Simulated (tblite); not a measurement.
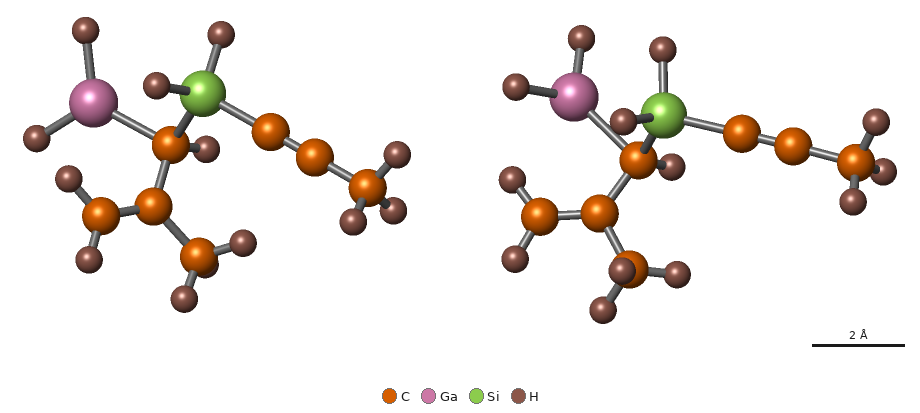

Two geometries of C7H13GaSi, drawn at one scale. One is the start of a relaxation, the other its converged end. The picture is a ball-and-stick view, seen at a tilt.

All numbers below come from tblite 0.8.0, GFN2-xTB geometry optimisation, gas phase. 

Which of the two is the end point?

Answer. The left one is the relaxed one. The energy falls by 23.8 kcal/mol in 278 geometry steps. The largest move after the best rigid fit is that of an H atom, 2.86 Å. By element the largest moves are H 2.86 Å, C 1.07 Å, Si 0.50 Å, Ga 0.46 Å. Some distances before and after: Ga–H 2.296 → 2.644 Å, C–Ga 2.844 → 3.079 Å, Ga–H 1.447 → 1.582 Å, C–Si 1.819 → 1.917 Å. Bond angles that change, for instance: H–Ga–H 104.2° → 113.9°, Si–C–H 116.5° → 107.4°, Ga–C–Si 97.2° → 106.0°. Among other motions, groups turn about C–C by about 40°, C–C by about 35°, C–Si by about 30°.

Time and hardware: the GFN2-xTB geometry optimisation behind this (22 atoms in its input) took 5.3 s of wall time on one thread of Arm Neoverse N1, with a peak memory of 0.18 GiB. The host was shared with other jobs.
